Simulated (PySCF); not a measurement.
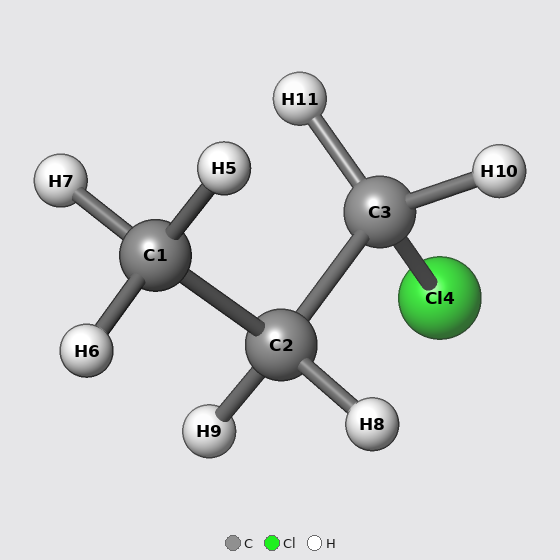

Geometry: an image of a reaction path computed with GFN2-xTB, not a minimum. Electric field gradients from the ground-state density, B3LYP/pcJ-1 (PySCF 2.14.0), non-relativistic apart from any core potentials.

Give the largest field-gradient component, the quadrupole coupling constant and the asymmetry for 35Cl at Cl4 (Q = −81.7 mb), 2H at H5 (Q = 2.86 mb), 2H at H6 (Q = 2.86 mb).

```json
{"atom": "Cl4", "V_zz (a.u.)": "3.863", "e²qQ/h (MHz)": "−74.1", "η": "0.01"}
{"atom": "H5", "V_zz (a.u.)": "0.304", "e²qQ/h (MHz)": "0.204", "η": "0.03"}
{"atom": "H6", "V_zz (a.u.)": "0.306", "e²qQ/h (MHz)": "0.205", "η": "0.02"}
```

Run time: the B3LYP/pcJ-1 indirect spin-spin coupling run behind this needed 15 s of wall time on one thread of Intel Xeon Platinum 8488C. Shared host.
